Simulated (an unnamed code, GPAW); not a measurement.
**Cl/Pd(110): work function by functional and basis**

Wanted: work functions and dipole of Cl/Pd(110), with the cost of each level.

Method: unnamed-code plane waves; slab in vacuum with a dipole correction, relaxation; PAW set soft_1, in the first sound run; inputs show where later runs differ, in GPAW 26.7.0 and the unnamed code.

**1. The starting structure**

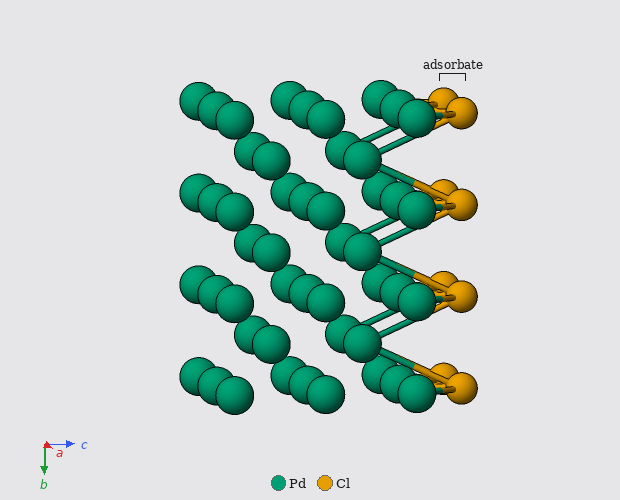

The starting structure, seen from the side, with the c axis across the page (palladium teal, chlorine orange). 2×3×1 cells are drawn. Some periodic images of atoms are drawn too.

The cell holds 6 atoms: 5 Pd and 1 Cl. Cell: a = 3.890 Å, b = 2.751 Å, c = 23.120 Å, α = 90.0°, β = 90.0°, γ = 90.0°. Vacuum lies along c.

**2. Relaxing the atoms**

The atoms are relaxed first, since the surface dipole, and with it the work function, follows the positions of the outer layers. The lowest 3 atoms are held at bulk positions and keep their forces.

File input.yaml:

```yaml
crystal:
  lattice:
    - [3.89, 0.0, 0.0]
    - [0.0, 2.7506453788, 0.0]
    - [0.0, 0.0, 23.1200573406]
  atoms:
    - { symbol: Pd, position: [0.0, 0.0, 0.3460199031] }
    - { symbol: Pd, position: [0.5, 0.5, 0.405506031] }
    - { symbol: Pd, position: [0.0, 0.0, 0.464992159] }
    - { symbol: Pd, position: [0.5, 0.5, 0.524478287] }
    - { symbol: Pd, position: [0.0, 0.0, 0.5839644149] }
    - { symbol: Cl, position: [0.5, 0.0, 0.6539800969] }
kpoints:
  mp_grid: { grid: [8, 11, 1] }
hamiltonian:
  xc: pbe
  pseudopotentials: { kind: paw, paw: { folder: soft_1 } }
scf:
  occupations: { method: fermi_dirac, width: 0.1 }
efield:
  axis: 3
  dipole_correction: true
  ramp_width: 0.05
relax:
  f_tol: 0.02
  max_steps: 60
  constraints: [{ sites: [0, 1, 2] }]
output:
  write_potential: true
  write_density: true
  volumetric_format: npy
```

The run is started by

```console
dft run input.yaml --threads 4 --pin off --max-ram 8192MiB --backend cpu --events-out ev --progress --plain --runs-dir out
```

Numbers of over 12 decimals in the logs are rounded to 6 here.

The log of the run:

```text
Engine: dft, aarch64-unknown-linux-gnu
Pseudopotentials: kind: paw
Pseudopotential: Pd, paw, valence charge 18, recommended cutoff 420 eV (normal), soft_1/Pd.paw
Pseudopotential: Cl, paw, valence charge 7, recommended cutoff 420 eV (normal), soft_1/Cl.paw
Functional definition: PBE
  parameter kappa = 0.804
  parameter beta = 0.066725
  exchange = pbe_x(kappa = kappa, mu = beta*pi^2/3)
  correlation = pbe_c(beta = beta)
Crystal: 6 atoms, lattice volume = 247.385 Å³
Basis set: ecut = 420 eV, 4861 PW (Γ), exchange–correlation on 54×40×320 points (8 copies of the dense FFT grid, shifted against one another)
Bands: 59, of which v1, the nominal top of the filled ones, is band 49 counted from 1 (48 counted from 0)
Symmetry: 4 space group operations
Space group: Pmm2 (ITA 25), of the structure as read, at distance tolerance 6.3e-5 Å
k-points: 30 of 88
Non-local potential: Pd, projectors of the file, l = 0: 2, l = 1: 2, l = 2: 2, l = 3: 1
Non-local potential: Cl, projectors of the file, l = 0: 2, l = 1: 2, l = 2: 1
PAW form: soft (Blöchl's): semilocal exchange-correlation on the pseudo side does not see the compensation charge
PAW one-centre angular grid: Pd, 590 points (default); XC on 64 Gauss nodes
PAW one-centre angular grid: Cl, 110 points (default); XC on 64 Gauss nodes
Initial density: superposition of atomic densities (neutral atoms: chi_scale 0, normalization atom)
Initial wavefunctions: pseudopotential atomic-orbital guess
Functional: x = pbe(κ = 0.804, μ = 0.219515), c = pbe(β = 0.066725)
SCF iter   1: F=—  HF=-35949.345756 eV  |F-HF|=—  |Δ(HF+E_count)|=         —  Δρ=9.53e-2  dr2=3.63e1  ethr=3.10e-3  p=-0.000 e·Å  D=-3.14e-7 V/Å  ΔV_dip=0.00 eV  dr2_dipole=7.55e-1  V_vac-E_F(+/−)=2.67/2.67 eV  ⟨swp⟩=8.1  Hψ=7529  notcnv=0  defer=16
efield: sawtooth ramp at fractional position 0.9750 (placed from the atoms, in the widest stretch of the axis that holds none; the zero of the levels goes with the place), width 0.0500; the density the first Hamiltonian is built on has a dipole p = -0.000 e·Å; the dipole correction subtracts the counter field D = -3.14e-7 V/Å, which shifts the + side's vacuum level by +0.00 eV against the − side's; the planar-averaged density in the ramp window peaks in size at 7.3e-7 e/Å³
preconditioner: auto → LDOS  [metal: Δε(μ)=0.024 eV  Ē_g=6.930 eV  σ=0.100 eV  W_gap=0.06  n_scr=48 (ndim 8)  ℏωp=17.8 eV  f_vac=0.583  D(μ)=9.82/eV (n_scr^D=70)  β→1.0]
SCF iter   2: F=—  HF=-35949.103492 eV  |F-HF|=—  |Δ(HF+E_count)|=   2.42e-1  Δρ=1.04e-1  dr2=2.81e1  ethr=3.10e-3  p=-0.049 e·Å  D=-3.62e-2 V/Å  ΔV_dip=0.84 eV  dr2_dipole=2.17e0  V_vac-E_F(+/−)=4.81/3.98 eV  ⟨swp⟩=4.0  Hψ=4973  notcnv=0  defer=42
SCF iter   3: F=—  HF=-35943.172178 eV  |F-HF|=—  |Δ(HF+E_count)|=    5.93e0  Δρ=1.57e-2  dr2=3.57e0  ethr=3.10e-3  p=-0.006 e·Å  D=-4.39e-3 V/Å  ΔV_dip=0.10 eV  dr2_dipole=7.20e-1  V_vac-E_F(+/−)=4.61/4.50 eV  ⟨swp⟩=3.2  Hψ=4623  notcnv=0  defer=82
SCF iter   4: F=—  HF=-35943.052700 eV  |F-HF|=—  |Δ(HF+E_count)|=   1.19e-1  Δρ=1.69e-2  dr2=1.09e0  ethr=3.10e-3  p=-0.054 e·Å  D=-3.92e-2 V/Å  ΔV_dip=0.91 eV  dr2_dipole=1.91e-2  V_vac-E_F(+/−)=5.48/4.57 eV  ⟨swp⟩=3.1  Hψ=2574  notcnv=0  defer=80
SCF iter   5: F=—  HF=-35942.916697 eV  |F-HF|=—  |Δ(HF+E_count)|=   1.36e-1  Δρ=8.50e-3  dr2=1.44e0  ethr=1.12e-3  p=-0.067 e·Å  D=-4.92e-2 V/Å  ΔV_dip=1.14 eV  dr2_dipole=5.54e-1  V_vac-E_F(+/−)=5.90/4.76 eV  ⟨swp⟩=2.3  Hψ=2736  notcnv=0  defer=79
SCF iter   6: F=—  HF=-35942.918243 eV  |F-HF|=—  |Δ(HF+E_count)|=   1.55e-3  Δρ=5.67e-3  dr2=4.36e-1  ethr=1.12e-3  p=-0.051 e·Å  D=-3.72e-2 V/Å  ΔV_dip=0.86 eV  dr2_dipole=1.20e-1  V_vac-E_F(+/−)=5.70/4.84 eV  ⟨swp⟩=2.1  Hψ=2049  notcnv=0  defer=76
SCF iter   7: F=—  HF=-35942.905192 eV  |F-HF|=—  |Δ(HF+E_count)|=   1.31e-2  Δρ=4.25e-3  dr2=2.99e-1  ethr=4.50e-4  p=-0.050 e·Å  D=-3.69e-2 V/Å  ΔV_dip=0.85 eV  dr2_dipole=1.10e-1  V_vac-E_F(+/−)=5.76/4.91 eV  ⟨swp⟩=1.5  Hψ=1852  notcnv=0  defer=76
SCF iter   8: F=—  HF=-35942.893384 eV  |F-HF|=—  |Δ(HF+E_count)|=   1.18e-2  Δρ=1.84e-3  dr2=7.32e-2  ethr=3.08e-4  p=-0.064 e·Å  D=-4.66e-2 V/Å  ΔV_dip=1.08 eV  dr2_dipole=2.69e-2  V_vac-E_F(+/−)=5.98/4.90 eV  ⟨swp⟩=1.9  Hψ=1916  notcnv=0  defer=76
SCF iter   9: F=—  HF=-35942.891996 eV  |F-HF|=—  |Δ(HF+E_count)|=   1.39e-3  Δρ=8.75e-4  dr2=2.17e-2  ethr=7.54e-5  p=-0.063 e·Å  D=-4.58e-2 V/Å  ΔV_dip=1.06 eV  dr2_dipole=8.35e-3  V_vac-E_F(+/−)=5.96/4.90 eV  ⟨swp⟩=1.8  Hψ=2093  notcnv=0  defer=72
SCF iter  10: F=—  HF=-35942.891301 eV  |F-HF|=—  |Δ(HF+E_count)|=   6.96e-4  Δρ=1.44e-4  dr2=1.87e-4  ethr=2.24e-5  p=-0.061 e·Å  D=-4.45e-2 V/Å  ΔV_dip=1.03 eV  dr2_dipole=3.58e-5  V_vac-E_F(+/−)=5.94/4.91 eV  ⟨swp⟩=1.8  Hψ=1999  notcnv=0  defer=72
SCF iter  11: F=—  HF=-35942.891314 eV  |F-HF|=—  |Δ(HF+E_count)|=   1.37e-5  Δρ=5.88e-5  dr2=2.23e-5  ethr=1.93e-7  p=-0.061 e·Å  D=-4.43e-2 V/Å  ΔV_dip=1.02 eV  dr2_dipole=4.92e-6  V_vac-E_F(+/−)=5.93/4.91 eV  ⟨swp⟩=2.0  Hψ=2561  notcnv=0  defer=72
SCF iter  12: F=-35942.891312 eV  HF=-35942.891316 eV  |F-HF|=3.90e-6  |Δ(HF+E_count)|=   2.05e-6  Δρ=2.64e-5  dr2=4.72e-6  ethr=1.03e-8  p=-0.060 e·Å  D=-4.42e-2 V/Å  ΔV_dip=1.02 eV  dr2_dipole=4.08e-7  V_vac-E_F(+/−)=5.93/4.91 eV  ⟨swp⟩=12.3  Hψ=14991  notcnv=0
SCF 1 converged in 12 iterations: F = -35942.891312 eV  dr2 = 4.72e-6
  greatest PAW one-centre occupation: 0.999 electrons in one spin orbital (limit 2), on the Pd atom at site 0 (counted from 0), in its partial waves of l = 0
relax step   1: F+E_penalty+E_count = -35942.89131240 eV  Δ(F+E_penalty+E_count) = +0.000e0 eV  max|allowed force component| = 7.792e-1 eV/Å  Δτ_max = 0.0000 Å  (12 SCF iters, dr2 threshold 1.00e-5 eV, accepted)
Initial density: handed on by an earlier stage of this run
Initial wavefunctions: those handed on with the density
iter 1 solved again at ethr=5.22e-4 eV; its pass at ethr=3.10e-3 eV (dr2=5.07e-1 eV) is discarded
SCF iter   1: F=—  HF=-35942.987735 eV  |F-HF|=—  |Δ(HF+E_count)|=         —  Δρ=1.15e-2  dr2=4.77e-1  ethr=5.22e-4  p=-0.060 e·Å  D=-4.42e-2 V/Å  ΔV_dip=1.02 eV  dr2_dipole=6.79e-2  V_vac-E_F(+/−)=5.94/4.92 eV  ⟨swp⟩=1.3  Hψ=7054  notcnv=0  defer=69
efield: sawtooth ramp at fractional position 0.9750 (handed on by an earlier solve), width 0.0500; the density the first Hamiltonian is built on has a dipole p = -0.060 e·Å; the dipole correction subtracts the counter field D = -4.42e-2 V/Å, which shifts the + side's vacuum level by +1.02 eV against the − side's; the planar-averaged density in the ramp window peaks in size at 1.9e-6 e/Å³
[...]
SCF iter   1: F=—  HF=-35942.959810 eV  |F-HF|=—  |Δ(HF+E_count)|=         —  Δρ=5.14e-3  dr2=4.38e-1  ethr=1.24e-3  p=-0.058 e·Å  D=-4.22e-2 V/Å  ΔV_dip=0.98 eV  dr2_dipole=1.62e-1  V_vac-E_F(+/−)=5.84/4.86 eV  ⟨swp⟩=4.8  Hψ=4074  notcnv=0  defer=76
efield: sawtooth ramp at fractional position 0.9750 (handed on by an earlier solve), width 0.0500; the density the first Hamiltonian is built on has a dipole p = -0.058 e·Å; the dipole correction subtracts the counter field D = -4.22e-2 V/Å, which shifts the + side's vacuum level by +0.98 eV against the − side's; the planar-averaged density in the ramp window peaks in size at 2.1e-6 e/Å³
preconditioner: auto → LDOS  [metal: Δε(μ)=0.009 eV  Ē_g=7.616 eV  σ=0.100 eV  W_gap=0.02  n_scr=48 (ndim 8)  ℏωp=17.8 eV  f_vac=0.579  D(μ)=10.49/eV (n_scr^D=76)  β→1.0]
SCF iter   2: F=—  HF=-35942.952901 eV  |F-HF|=—  |Δ(HF+E_count)|=   6.91e-3  Δρ=1.54e-3  dr2=1.42e-2  ethr=4.52e-4  p=-0.049 e·Å  D=-3.56e-2 V/Å  ΔV_dip=0.82 eV  dr2_dipole=1.72e-3  V_vac-E_F(+/−)=5.72/4.90 eV  ⟨swp⟩=1.7  Hψ=2295  notcnv=0  defer=80
SCF iter   3: F=—  HF=-35942.952422 eV  |F-HF|=—  |Δ(HF+E_count)|=   4.80e-4  Δρ=1.38e-3  dr2=6.44e-3  ethr=1.46e-5  p=-0.049 e·Å  D=-3.57e-2 V/Å  ΔV_dip=0.83 eV  dr2_dipole=4.75e-5  V_vac-E_F(+/−)=5.72/4.89 eV  ⟨swp⟩=2.7  Hψ=3509  notcnv=0  defer=80
SCF iter   4: F=—  HF=-35942.950698 eV  |F-HF|=—  |Δ(HF+E_count)|=   1.72e-3  Δρ=2.77e-4  dr2=4.60e-4  ethr=6.64e-6  p=-0.049 e·Å  D=-3.56e-2 V/Å  ΔV_dip=0.82 eV  dr2_dipole=3.37e-7  V_vac-E_F(+/−)=5.72/4.90 eV  ⟨swp⟩=2.3  Hψ=2802  notcnv=0  defer=80
SCF iter   5: F=—  HF=-35942.950714 eV  |F-HF|=—  |Δ(HF+E_count)|=   1.59e-5  Δρ=1.54e-4  dr2=1.24e-4  ethr=4.74e-7  p=-0.049 e·Å  D=-3.55e-2 V/Å  ΔV_dip=0.82 eV  dr2_dipole=1.30e-6  V_vac-E_F(+/−)=5.72/4.89 eV  ⟨swp⟩=2.0  Hψ=2523  notcnv=0  defer=76
SCF iter   6: F=—  HF=-35942.950725 eV  |F-HF|=—  |Δ(HF+E_count)|=   1.19e-5  Δρ=6.68e-5  dr2=2.80e-5  ethr=1.28e-7  p=-0.049 e·Å  D=-3.56e-2 V/Å  ΔV_dip=0.82 eV  dr2_dipole=2.77e-6  V_vac-E_F(+/−)=5.72/4.89 eV  ⟨swp⟩=1.3  Hψ=1831  notcnv=0  defer=76
SCF iter   7: F=-35942.950726 eV  HF=-35942.950725 eV  |F-HF|=1.71e-7  |Δ(HF+E_count)|=   3.66e-8  Δρ=1.77e-5  dr2=9.30e-7  ethr=3.20e-9  p=-0.049 e·Å  D=-3.56e-2 V/Å  ΔV_dip=0.82 eV  dr2_dipole=6.35e-9  V_vac-E_F(+/−)=5.72/4.89 eV  ⟨swp⟩=11.2  Hψ=15377  notcnv=0
SCF 3 converged in 7 iterations: F = -35942.950726 eV  dr2 = 9.30e-7
relax step   3: F+E_penalty+E_count = -35942.95072565 eV  Δ(F+E_penalty+E_count) = -8.247e-3 eV  max|allowed force component| = 8.458e-2 eV/Å  Δτ_max = 0.1164 Å  (7 SCF iters, dr2 threshold 3.10e-6 eV, accepted)
[...]
relax step   4: F+E_penalty+E_count = -35942.95201328 eV  Δ(F+E_penalty+E_count) = -1.288e-3 eV  max|allowed force component| = 3.590e-3 eV/Å  Δτ_max = 0.0239 Å  (7 SCF iters, dr2 threshold 5.85e-7 eV, accepted)
iter 1 solved again at ethr=1.87e-10 eV; its pass at ethr=3.10e-3 eV (dr2=1.81e-7 eV) is discarded
SCF iter   1: F=—  HF=-35942.951988 eV  |F-HF|=—  |Δ(HF+E_count)|=         —  Δρ=7.34e-6  dr2=1.81e-7  ethr=1.87e-10  p=-0.051 e·Å  D=-3.73e-2 V/Å  ΔV_dip=0.86 eV  dr2_dipole=3.21e-10  V_vac-E_F(+/−)=5.75/4.89 eV  ⟨swp⟩=1.0  Hψ=4320  notcnv=0  defer=76
efield: sawtooth ramp at fractional position 0.9750 (handed on by an earlier solve), width 0.0500; the density the first Hamiltonian is built on has a dipole p = -0.051 e·Å; the dipole correction subtracts the counter field D = -3.73e-2 V/Å, which shifts the + side's vacuum level by +0.86 eV against the − side's; the planar-averaged density in the ramp window peaks in size at 2.2e-6 e/Å³
preconditioner: auto → LDOS  [metal: Δε(μ)=0.016 eV  Ē_g=7.622 eV  σ=0.100 eV  W_gap=0.04  n_scr=48 (ndim 8)  ℏωp=17.8 eV  f_vac=0.578  D(μ)=10.84/eV (n_scr^D=92)  β→1.0]
SCF iter   2: F=-35942.952013 eV  HF=-35942.952013 eV  |F-HF|=2.97e-8  |Δ(HF+E_count)|=   2.49e-5  Δρ=3.87e-6  dr2=8.07e-8  ethr=1.03e-10  p=-0.051 e·Å  D=-3.73e-2 V/Å  ΔV_dip=0.86 eV  dr2_dipole=2.33e-10  V_vac-E_F(+/−)=5.75/4.89 eV  ⟨swp⟩=8.3  Hψ=12957  notcnv=0
SCF 5 converged in 2 iterations: F = -35942.952013 eV  dr2 = 8.07e-8
relax step   5: F+E_penalty+E_count = -35942.95201338 eV  Δ(F+E_penalty+E_count) = -1.013e-7 eV  max|allowed force component| = 3.602e-3 eV/Å  Δτ_max = 0.0000 Å  (2 SCF iters, accepted)
NSCF: frozen V_eff on 30 k-points
the band table was solved once a step of the walk had ended and its energy, with any forces and stress, was formed, with the checks that follow a solve (9768 applications of the Hamiltonian). They found nothing against the state; the energy, forces and stress were not computed again (output.eigenvalues in the input reference)
WARN: The output density's exchange-correlation potential varies sharply where the density is thin. Do not read a vacuum level from v_tot or v_xc, or from such a field of the output density. On a cell that repeats whose density bears no net charge and no dipole along the vacuum's axis use v_es (v_loc + v_h of the components); under efield.dipole_correction with no amplitude use v_es + v_field, which holds any externa [...]
SCF converged after 2 iterations
Free energy (F): -35942.952013 eV
Harris-Foulkes:  -35942.952013 eV  (|F-HF|=2.97e-8)
Internal energy: -35942.604470 eV  (E = F + TS)
E sigma→0 (E₀):  -35942.778241 eV
Entropy (-TS):   -0.347544 eV (-57.924 meV/atom)
Fermi energy:    2.988925 eV
Dipole field:    D = -0.037251 V/Å  (p = -0.050927 e·Å, saw-weighted, corrected)
Work function:   Φ+ = 5.7533 eV   Φ− = 4.8920 eV
Levels:          The Fermi level and band energies are counted from a zero that moves with the ramp; work functions are not
--- Per-component energies (eV) ---
  E_band       = -2204.696407
  E_kinetic    = 2393.344811
  E_local      = -144629.729433  (includes V_loc(G=0)·N_el)
  E_nonlocal   = 1887.414815
  E_hartree    = 70635.732573
  E_xc         = -796.289555
  E_vxc        = -987.160798  (∫ρ·V_xc dr)
  E_paw        = -19714.883953  (= ΣΔE_a)
  E_vpaw       = -2138.412897  (= ΣTr[D̂ρ^β])
  E_aug_tail   = 0.001325  (compensation charges beyond the density's cutoff)
  E_efield     = 0.000949  (sawtooth field / dipole correction)
  E_vefield    = -1.620021  (∫n·V_field dr)
  E_ewald      = 54281.803997
  E_smearing   = -0.347544  (= −TS)
  E_closure    = 0.000000  (closes the sum)
  Σ components = -35942.952013   (vs F -35942.952013, Δ=0.00e0)
--- Forces (eV/Å), atoms counted from 1 ---
  atom   1  Pd     0.00000000     0.00000000     0.06737236
  atom   2  Pd     0.00000000    -0.00000000    -0.40157685
  atom   3  Pd     0.00000000     0.00000000     0.33433711
  atom   4  Pd     0.00000000    -0.00000000    -0.00287129
  atom   5  Pd    -0.00000000    -0.00000000     0.00360196
  atom   6  Cl    -0.00000000     0.00000000    -0.00087849
  max |Σ_I F_I| component: 1.52e-5 eV/Å
--- Band table (eV; the first three rows and the last of 30) ---
  k-point 0: bands = [... 45 lower, 2.5654, 2.6277, 2.7116, 3.0662, 3.1463, 3.3033, 3.9804, 6.1465, ... 6 higher]
  k-point 1: bands = [... 45 lower, 2.4299, 2.6883, 2.6959, 2.8961, 2.9155, 3.2538, 4.1411, 6.3337, ... 6 higher]
  k-point 2: bands = [... 45 lower, 2.2127, 2.4387, 2.6211, 2.8039, 3.0894, 3.2718, 4.5373, 6.8385, ... 6 higher]
  k-point 29: bands = [... 45 lower, 2.9080, 2.9755, 2.9835, 3.1364, 5.0356, 5.8376, 7.2220, 8.6887, ... 6 higher]
--- Relaxed structure (5 steps of the walk, 5 accepted, 0 SCFs on fresh bases) ---
  F+E_penalty+E_count = -35942.95201338 eV   max|allowed force component| = 3.602e-3 eV/Å
  atoms:
    - { symbol: Pd, position: [0.0, 0.0, 0.3460199031] }
    - { symbol: Pd, position: [0.5, 0.500000, 0.405506] }
    - { symbol: Pd, position: [0.0, 0.0, 0.464992] }
    - { symbol: Pd, position: [0.5, 0.500000, 0.527596] }
    - { symbol: Pd, position: [0, 0.0, 0.590819] }
    - { symbol: Cl, position: [0.5, 0, 0.655423] }
```

Wall time 40 s (4 threads of Arm Neoverse V2, shared host); peak memory 0.81 GiB; 2.6 min of CPU time.

This run has no spin polarisation although its electron count is odd.

The steps of the relaxation:

| step | energy less that of the first step (eV) | largest force component (eV/Å) |
| --- | --- | --- |
| 1 | 0.0000 | 0.7792 |
| 2 | -0.0512 | 0.2227 |
| 3 | -0.0594 | 0.0846 |
| 4 | -0.0607 | 0.0036 |
| 5 | -0.0607 | 0.0036 |

The run keeps the 4 symmetry operations that it works with, so distortions that break them were not tested.

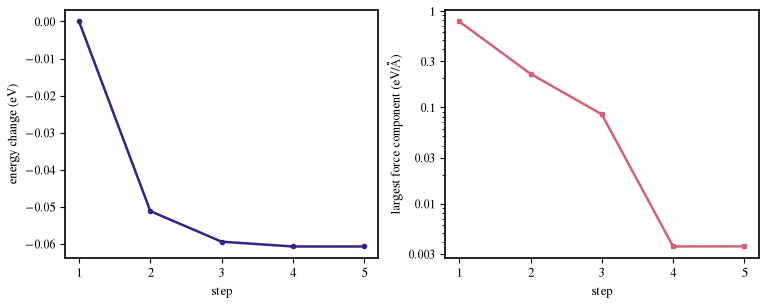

Energy and largest force along the relaxation.

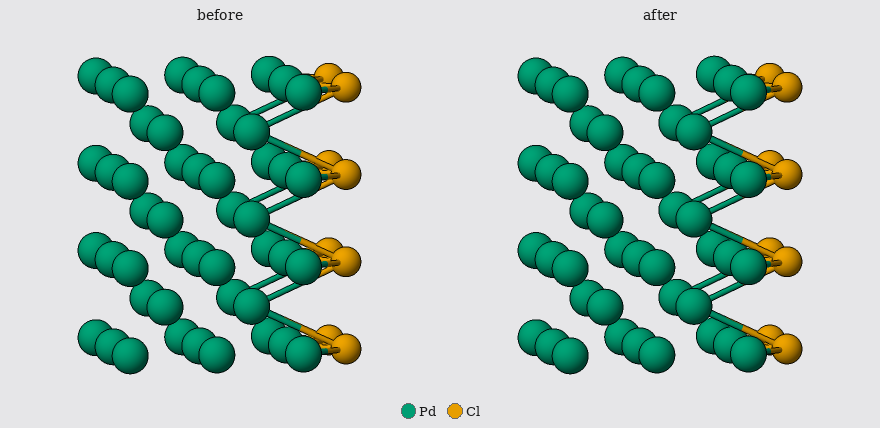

Before and after, at one scale.

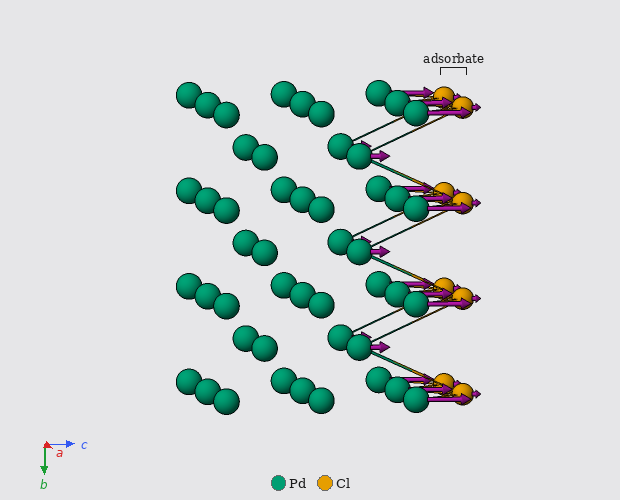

Displacements in the relaxation, exaggerated; the longest in the cell stands for 0.16 Å. 2×3×1 cells are drawn. Some periodic images of atoms are drawn too.

The atoms that moved most (Å):

| atom | dx | dy | dz | length |
| --- | --- | --- | --- | --- |
| Pd5 | 0.000 | 0.000 | 0.158 | 0.158 |
| Pd4 | 0.000 | 0.000 | 0.072 | 0.072 |
| Cl6 | 0.000 | 0.000 | 0.033 | 0.033 |

The relaxed structure:

```
Pd Cl
1.0
     3.89000    0.00000    0.00000
     0.00000    2.75065    0.00000
     0.00000    0.00000   23.12006
Pd Cl
5 1
Direct
  0.00000 0.00000 0.34602
  0.50000 0.50000 0.40551
  0.00000 0.00000 0.46499
  0.50000 0.50000 0.52760
  0.00000 0.00000 0.59082
  0.50000 0.00000 0.65542
```

Numbers from this step:

```yaml
free_energy: -35942.9520 eV
smearing_term_ts: 0.3475 eV
symmetry_operations: 4
upper_work_function: 5.753 eV
lower_work_function: 4.892 eV
dipole_along_the_normal: -0.05093 e·Å
dipole_field: -0.03725 V/Å
vacuum_level_above: 8.742 eV
vacuum_level_below: 7.881 eV
```

The electrostatic potential energy of an electron (with the applied field's), less the Fermi level, planar mean oscillates, so the rows of the table below give means over windows of 1.44 Å about each position, cut where the curve ends. Its maxima inside the range that stand out by 2 % of the span (Å: eV): 8.7: -7.02, 10.1: -7.39, 11.4: -6.12, 12.9: -6.02, 14.4: -3.53. Its minima: 8.1: -10.1, 9.4: -10.8, 10.7: -10.6, 12.1: -10.4, 13.6: -10.5, 15.0: -5.50.

The electrostatic potential energy of an electron (with the applied field's), less the Fermi level, planar mean by z; means over each step:

| z (Å) | electrostatic potential energy of an electron (with the applied field's), less the Fermi level, planar mean (eV) |
| --- | --- |
| 0.72 | 4.98 |
| 2.16 | 4.89 |
| 3.60 | 4.89 |
| 5.04 | 4.87 |
| 6.48 | 3.86 |
| 7.92 | -7.00 |
| 9.36 | -8.81 |
| 10.80 | -8.55 |
| 12.24 | -8.24 |
| 13.68 | -7.86 |
| 15.12 | -3.77 |
| 16.56 | 4.85 |
| 18.00 | 5.75 |
| 19.44 | 5.75 |
| 20.88 | 5.75 |
| 22.32 | 5.70 |

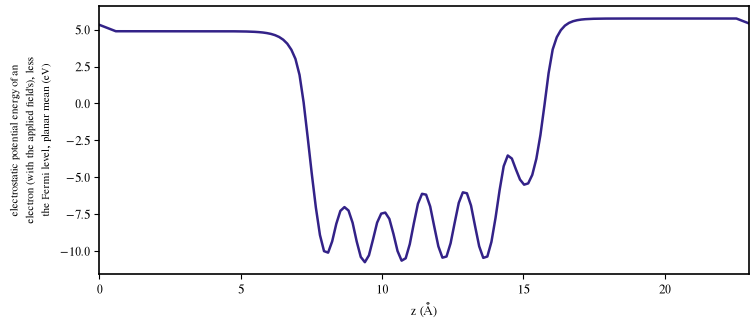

Electrostatic potential energy of an electron (with the applied field's), less the Fermi level, planar mean, plotted against z.

(Part 1 of 3 ends here.)

[Logs are printed without paths, hosts, clocks, repeated set-up lines and the standing remarks that a program may print on its own settings, such as how far it seeks lower states.]

[Hosts, paths, dates, database ids (printed as entryN), source tags and the programs' standing remarks are cut or masked in the printed files.]
